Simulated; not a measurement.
## TePtS monolayer, Janus: energy less the reference against strain, fitted and tested on a withheld row

System: TePtS monolayer, Janus, 1 Pt, 1 S and 1 Te in the cell. From the study “TePtS monolayer, Janus: modes against biaxial strain in the plane of the sheet”.

Method: DFT PBE, scalar-relativistic, plane waves, PAW; PAW set soft_1. Settings shared by all rows: cutoff 420 eV. Spin-orbit coupling is left out, which can matter for the heavy elements here. The starting cell was built on a prototype and not taken from a measurement. Only the zone centre was solved, so an instability at another wavevector cannot show here.

Energies are extrapolated to zero smearing, and E0 is that at rest; the cell is clamped and the atoms are relaxed.

Results; the value marked ? is withheld:

| strain (%) | energy less the reference (meV/atom) |
| --- | --- |
| -3 | 19.65 |
| -2 | 8.68 |
| -1 | 2.15 |
| 0 | 0.00 |
| 1 | 2.11 |
| 2 | 8.36 |
| 3 | ? |
| 4 | 32.60 |
| 5 | 50.21 |

Q: What energy less the reference should the row at strain = 3 % hold? Fit a suitable law to the other rows.

**Law.** Counted from rest, the energy starts with the square of the strain, and a cubic term holds the first anharmonic part. In symbols, E = c2 x² + c3 x³, x in %, with energy less the reference in meV/atom.

**Fit.** Least squares on 7 rows gives c2 = 2.1209 and c3 = -0.022104.

| strain (%) | computed | fit | computed − fit |
| --- | --- | --- | --- |
| -3 | 19.65 | 19.685 | -0.035 |
| -2 | 8.68 | 8.660 | 0.020 |
| -1 | 2.15 | 2.143 | 0.007 |
| 1 | 2.11 | 2.099 | 0.011 |
| 2 | 8.36 | 8.307 | 0.053 |
| 4 | 32.60 | 32.520 | 0.080 |
| 5 | 50.21 | 50.259 | -0.049 |

The cubic term is negative, so stretching costs less than compression of the same size.

**Prediction.** At strain = 3 % the law predicts 18.491 meV/atom. The computed value is 18.59 meV/atom, 0.099 above the prediction. The row lies between fitted rows, so this is an interpolation. The miss is 2.2 times the rms residual of the fit, 0.044.

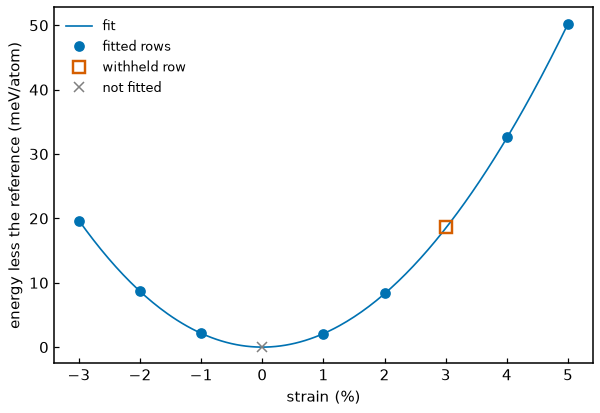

The rows, the fitted law and the withheld row.

Measured cost of this study's runs, whether or not they are used above (PBE, TePtS, 3 atoms, cutoff 420 eV), all on 4 threads of Arm Neoverse V1, shared host:

| run | k-mesh | runs | wall time |
| --- | --- | --- | --- |
| cell relaxation | 6×6×1 | 1 | 14 s |
| cell relaxation | 9×9×1 | 2 | 14 to 20 s each |
| DFPT phonons | 9×9×1 | 9 | 54 to 66 s each |
| relaxation of atoms | 9×9×1 | 8 | 18 to 20 s each |

[Hosts, paths, dates, database ids (printed as entryN), source tags and the programs' standing remarks are cut or masked in the printed files.]
